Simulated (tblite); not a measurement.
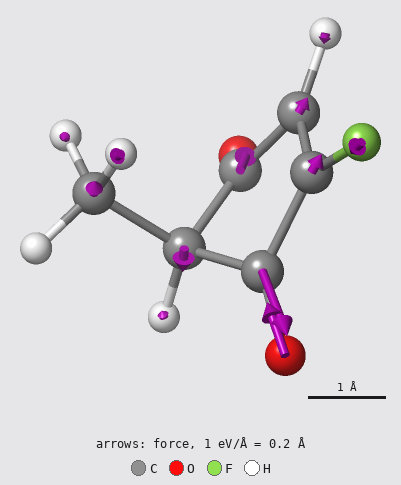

Starting geometry of C$_{6}$H$_{5}$FO$_{2}$ with the computed forces as purple arrows. Style: ball-and-stick. Shown from a free direction.

These are results of GFN2-xTB geometry optimisation, gas phase (tblite), not measurements. 

Is this structure relaxed? If not, where do the atoms go?

Answer. It isn't relaxed: the largest force vector, on a C atom, is 5.79 eV/Å. The final displacements have little in common with the starting forces (cosine between the two patterns 0.13). After 54 geometry steps the energy has fallen by 0.686 eV. An H atom moves most after the best rigid fit: 0.96 Å. By element the largest moves are H 0.96 Å, O 0.91 Å, F 0.80 Å, C 0.39 Å. Near-neighbour distances that change, for instance: C–O 1.266 → 1.199 Å, C–C 1.472 → 1.519 Å, C–H 1.132 → 1.088 Å, C–F 1.363 → 1.324 Å. Among the angles between lasting bonds that change: F–C–C 128.5° → 121.1°, C–C–H 114.5° → 108.7°, C–C–C 106.2° → 111.8°. Among other motions, torsion angles change about C–C by about 40°, C–C by about 40°, C–C by about 30°.

Run time: the GFN2-xTB geometry optimisation behind this (14 atoms in its input) took 0.44 s on one thread of AMD EPYC 7B13, with a peak memory of 0.18 GiB. The host was shared with other jobs.
